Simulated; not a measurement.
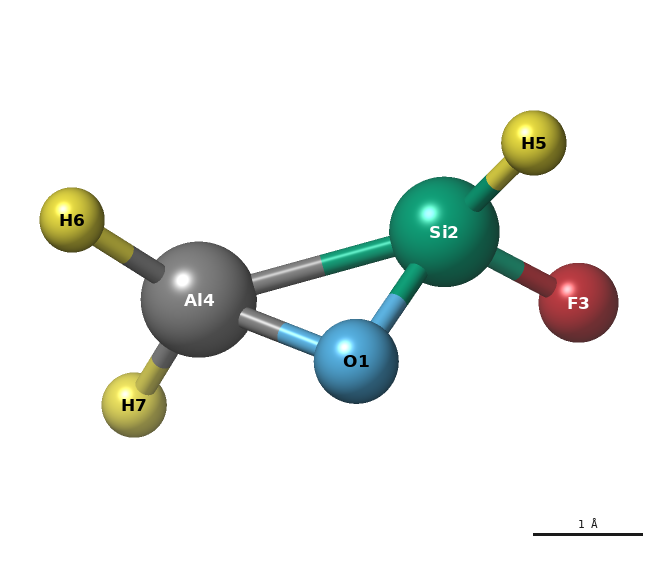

Atoms carry their numbers in the input. The species has charge −1 and is a spin singlet. Computed geometry: PBE0-D4/def2-TZVPD optimisation. No frequency run is at hand to confirm it as a minimum.

List the bonds and their lengths.

| bond | length (Å) |
| --- | --- |
| O1–Si2 | 1.659 |
| O1–Al4 | 1.801 |
| Si2–F3 | 1.645 |
| Si2–Al4 | 2.348 |
| Si2–H5 | 1.520 |
| Al4–H6 | 1.620 |
| Al4–H7 | 1.617 |

Time and hardware: the PBE0-D4/def2-TZVPD relaxation behind this (7 atoms in its input) took 94 s (wall time) on 2 threads of Arm Neoverse V2. The host was shared, and the program was a development build.
